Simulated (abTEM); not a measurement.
# Simulated microscope pictures of PbPt along [001]

PbPt, hexagonal, space group P6₃/mmc (No. 194); a = 4.382 Å and c = 5.528 Å. Multislice simulation (abTEM) with 100 keV electrons focused to a probe of 21 mrad half-angle, through 22 Å of crystal along [001], averaged over 2 snapshots of vibrating atoms. The potential is that of free atoms plus the change by bonding from a PBE density from GPAW (a 450 eV cutoff and 6 × 6 × 4 k-points). The annular bright-field detector collects from 10 to 21 mrad. Columns that are equal by symmetry are averaged. Symbols in the lower left quarter mark the atom columns.

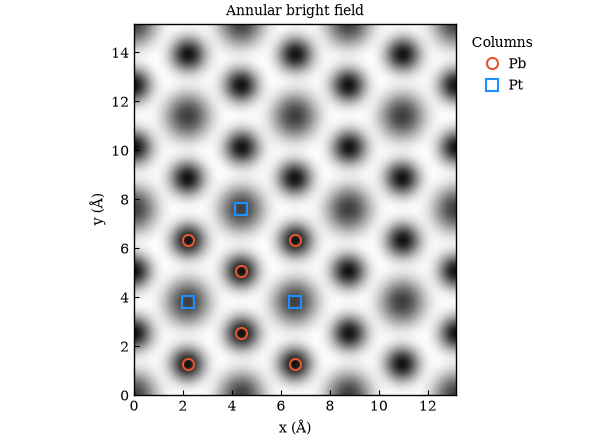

In the annular bright field atoms are dark: the Pb column lies about 44 % under the open gap and Pt about 34 %. The Pt column, the heaviest one, isn't the darkest, so darkness doesn't rank the columns by weight here. In the length of one repeat the Pt column holds two atoms and the Pb column one.

Whether PbPt takes this structure at room conditions isn't tested here.

Cost of the run (abTEM, STEM image, PtPb): 14 s of wall time on 1 thread of Arm Neoverse N1, shared host.
